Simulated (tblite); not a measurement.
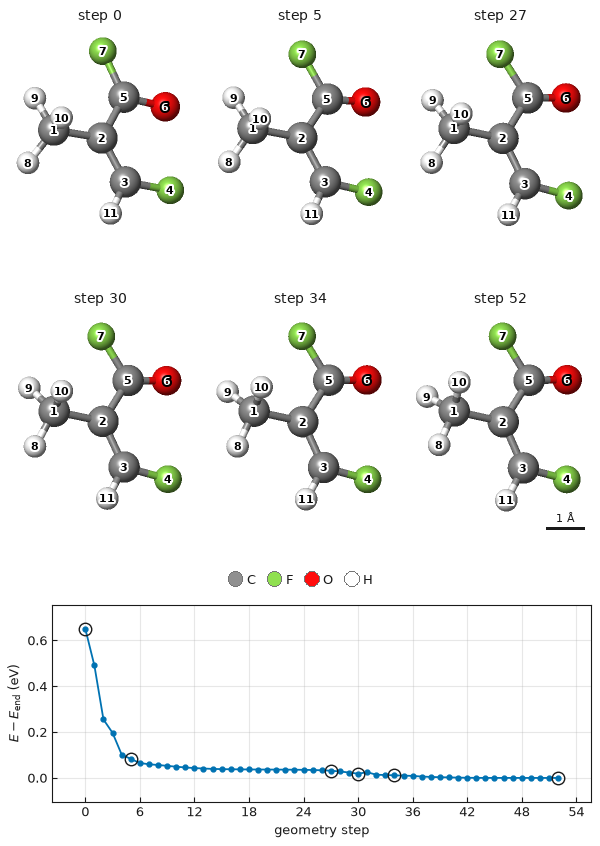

Frames of a relaxation of C₄H₄F₂O, marked on the history of the run. A ball-and-stick model, seen from a free direction.

Level of theory: GFN2-xTB geometry optimisation, gas phase in tblite. 

Describe the path.

The energy falls by 0.652 eV in 52 geometry steps. H10 moves most after the best rigid fit: 0.58 Å. By element the largest moves are H 0.58 Å, F 0.33 Å, O 0.27 Å, C 0.16 Å. Some distances before and after: C5–O6 1.261 → 1.181 Å, C3–F4 1.368 → 1.324 Å, C1–H8 1.113 → 1.086 Å, C1–C2 1.470 → 1.496 Å. Among the angles between lasting bonds that change: C2–C5–O6 116.1° → 130.5°, C2–C5–F7 123.3° → 110.6°, H8–C1–H10 115.1° → 109.2°. Among other motions, groups turn about C1–C2 by about 35°. The run took 0.16 s on 1 thread of Arm Neoverse V2, with other jobs on the host. From step 0 to 5: O6 moves most (0.14 Å), energy −0.569 eV. From step 5 to 27: H10 moves most (0.15 Å), energy −0.051 eV. From step 27 to 30: H atoms move most (0.17 Å), energy −0.013 eV. From step 30 to 34: H atoms move most (0.13 Å), energy −0.007 eV. From step 34 to 52: H10 moves most (0.17 Å), energy −0.011 eV.
